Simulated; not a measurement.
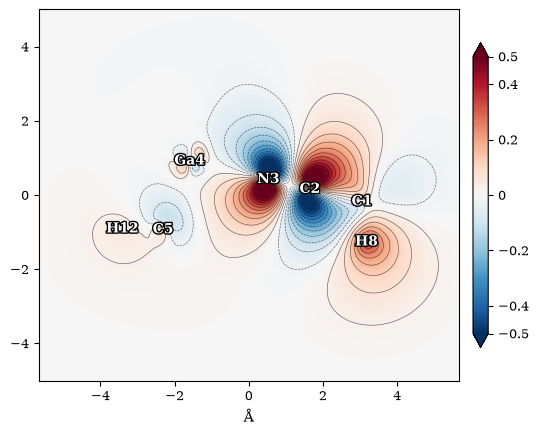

Figure. C₄H₁₀GaN. The LUMO on the plane of atoms C2, C1 and H8 (values in Å⁻³ᐟ²; the overall sign is arbitrary).

Geometry: PBE0-D4/def2-TZVP.

Computed with RKS PBE0-D4/def2-TZVPP.

The calculation's input:

```
crystal:
  periodic: [false, false, false]
  atoms:
    - {symbol: C, position_ang: [0.926599, -1.433142, 2.910523]}
    - {symbol: C, position_ang: [0.657379, -0.671627, 1.713368]}
    - {symbol: N, position_ang: [0.445625, -0.066270, 0.765733]}
    - {symbol: Ga, position_ang: [0.031517, 1.074478, -1.050548]}
    - {symbol: C, position_ang: [0.597490, -0.297127, -2.374065]}
    - {symbol: C, position_ang: [-1.912998, 1.368170, -0.757485]}
    - {symbol: H, position_ang: [-0.000572, -1.592744, 3.462823]}
    - {symbol: H, position_ang: [1.356043, -2.400001, 2.644220]}
    - {symbol: H, position_ang: [1.631026, -0.889952, 3.542169]}
    - {symbol: H, position_ang: [1.025512, 2.271114, -0.739551]}
    - {symbol: H, position_ang: [-0.017893, -1.198178, -2.307884]}
    - {symbol: H, position_ang: [0.492244, 0.097181, -3.389134]}
    - {symbol: H, position_ang: [1.643982, -0.582480, -2.242619]}
    - {symbol: H, position_ang: [-2.463494, 0.424073, -0.733264]}
    - {symbol: H, position_ang: [-2.327378, 1.967719, -1.573444]}
    - {symbol: H, position_ang: [-2.107884, 1.906287, 0.173259]}
basis:
  gaussian: {orbitals: def2-TZVPP}
hamiltonian: {xc: pbe0, dispersion: d4}
output: {orbitals: {seedname: orbitals}}
```

Run with:

```sh
dft run in.yaml --threads 4 --pin off --events-out ev --progress --plain --max-ram 11315MiB
```

### What is the character of this orbital?

Its weight (Hirshfeld) is mainly on C2 (about 35 %), N3 (about 30 %), C1 (about 10 %), H7 (about 5 %) and H8 (about 5 %); π-antibonding (π*) across C2–N3. Its energy is −0.29 eV.

The PBE0-D4/def2-TZVPP single point behind this (16 atoms in its input) took 11 s of wall time on 4 threads of Arm Neoverse V1. The host was shared, and the program was a development build.
